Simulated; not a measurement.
A series of calculations on GaH₃Cl₂

### Relaxation

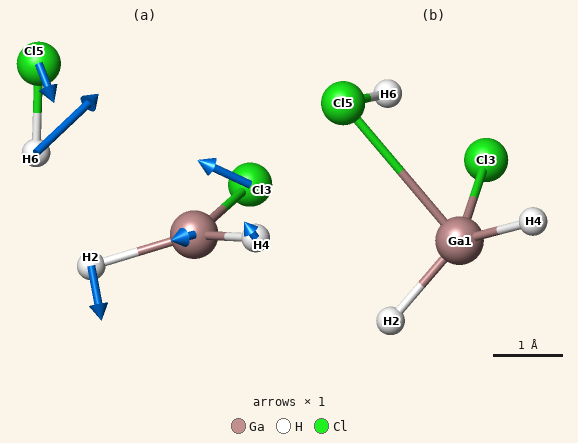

The structure of GaH3Cl2 before (left) and after (right) a relaxation, at one scale. The blue arrows give the displacements, at their true length.

A ball-and-stick model, seen from a free direction.

The run was meant to prepare an end point of a later path (reaction) calculation, from a guessed geometry; whether the relaxed structure still is that end point isn't judged here.

Level of theory: RKS PBE-D4/def2-SVP. Set-up: no spin polarisation; force threshold 0.03 eV/Å; at most 50 steps.

Question: Describe what moved and what it gained.

Answer: After 24 accepted moves (27 points after the start) the energy has fallen by 8.09 kcal/mol. Largest force component: 1 eV/Å at the start, 0.0052 eV/Å at the end. The line search rejected the trial steps at points 7, 16, 24 of the run, counted from 0. The forces were under the threshold at step 14 (counted from 0), but the run went on from there. The atom that moves furthest after the best rigid fit is H6 (1.45 Å). Largest moves by element: H 1.45 Å, Cl 0.88 Å, Ga 0.44 Å. Among the contacts that change: Ga1–Cl5 3.430 → 2.675 Å, Ga1–Cl3 2.162 → 2.261 Å, Ga1–H2 1.575 → 1.566 Å. New bonds form, among them: Ga1–Cl5 (3.43 → 2.67 Å). Among the angles between lasting bonds that change: H2–Ga1–H4 124.4° → 133.2°, Cl3–Ga1–H4 119.7° → 112.0°, H2–Ga1–Cl3 115.9° → 112.1°. Cost: 63 s on 1 thread of Arm Neoverse V1, on a shared host, peak memory 0.12 GiB.

### Relaxation

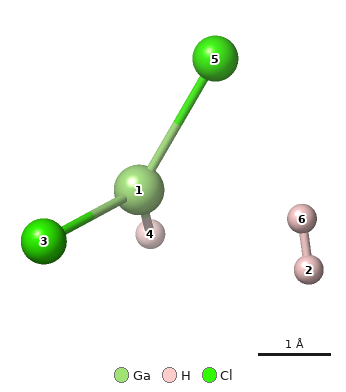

This is the input geometry for a relaxation of GaH₃Cl₂. Style: ball-and-stick. Shown face on.

The run was meant to prepare an end point of a later path (reaction) calculation, from a guessed geometry; whether the relaxed structure still is that end point isn't judged here.

Level of theory: RKS PBE-D4/def2-SVP.

Input
```yaml
crystal:
  periodic: [false, false, false]
  atoms:
    - { symbol: Ga, position_ang: [0.101073, -0.587168, -0.409072] }
    - { symbol: H, position_ang: [0.059397, 0.112262, 2.269654] }
    - { symbol: Cl, position_ang: [1.962627, 0.303669, -1.017633] }
    - { symbol: H, position_ang: [-1.309972, 0.035639, -0.64547] }
    - { symbol: Cl, position_ang: [0.357524, -2.596015, 0.492066] }
    - { symbol: H, position_ang: [0.162251, -0.580488, 2.084456] }
basis:
  gaussian: { orbitals: def2-SVP }
hamiltonian:
  xc: pbe
  dispersion: d4
relax:
  f_tol: 0.03
  max_steps: 50
```

Run as
```bash
dft run input.yaml --threads 1 --pin off --max-ram 2048MiB --backend cpu --events-out ev --progress --plain --runs-dir out
```

**Where does the relaxation end?**

The atom that moves furthest after the best rigid fit is Cl5 (0.33 Å). Largest moves by element: Cl 0.33 Å, H 0.29 Å, Ga 0.12 Å. Some distances before and after: Ga1–Cl5 2.217 → 2.160 Å, H2–H6 0.724 → 0.773 Å, Ga1–Cl3 2.152 → 2.157 Å. Among the angles between lasting bonds that change: Cl3–Ga1–H4 125.0° → 122.2°, Cl3–Ga1–Cl5 113.0° → 115.3°. Over 8 accepted moves (9 points after the start) the energy falls by 0.111 eV. Largest force component: 1.9 eV/Å at the start, 0.03 eV/Å at the end. The line search rejected the trial step at point 8 of the run, counted from 0. The forces were under the threshold at step 7 (counted from 0), but the run went on from there.

Final geometry:

```xyz
6

Ga    0.1005   -0.6979   -0.3571
H     0.1792    0.3037    2.0805
Cl    1.9319    0.3374   -0.8323
H    -1.2985   -0.0331   -0.5327
Cl    0.3315   -2.7688    0.2103
H     0.0883   -0.4534    2.2054
```

The end point in the same view:

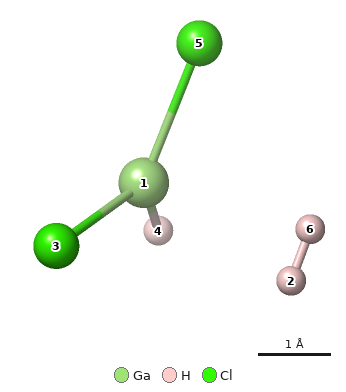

Limits of the set-up: the start holds two separate molecules, 2.5 Å apart at their closest, whose relative position is a soft coordinate.

### Path

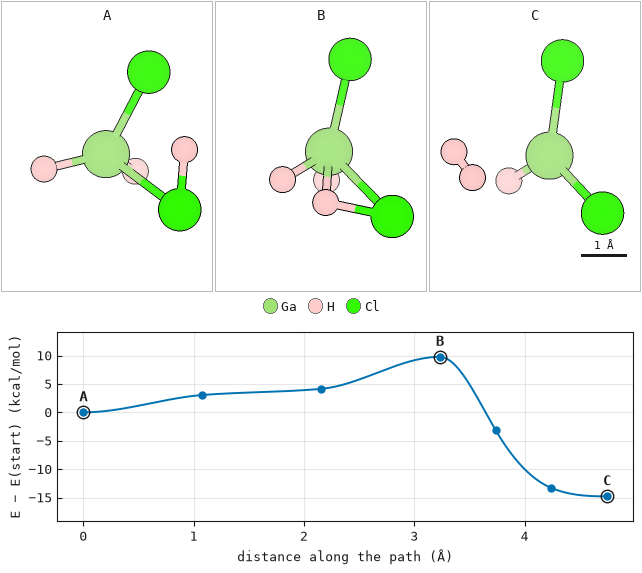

A nudged-elastic-band calculation for GaH$_{3}$Cl$_{2}$. Images are numbered from 0 (start) to 6 (end). Frames A to C are images 0, 3, 6. Style: ball-and-stick. Shown from a free direction.

Level of theory: RKS PBE-D4/def2-SVP. Run with 5 movable images; climbing image; force threshold 0.05 eV/Å; iteration limit 60; starting path through a guess of the saddle point.

What happens along the path, and what is the barrier?

Answer. The energy climbs by 9.8 kcal/mol to image 3 and then falls by 24.6 kcal/mol, so the end point sits at −14.8 kcal/mol. Breaking: Cl–H (1.35 → 3.07 Å), Ga–H (1.57 → 2.64 Å). Forming: H–H (3.36 → 0.77 Å). The band converged in 12 iterations. The largest component of the band force went from 16 to 0.05 eV/Å. The climbing image converged on the top of the path. Its vibrational analysis gives one imaginary mode (664i cm⁻¹), as a transition state must have.
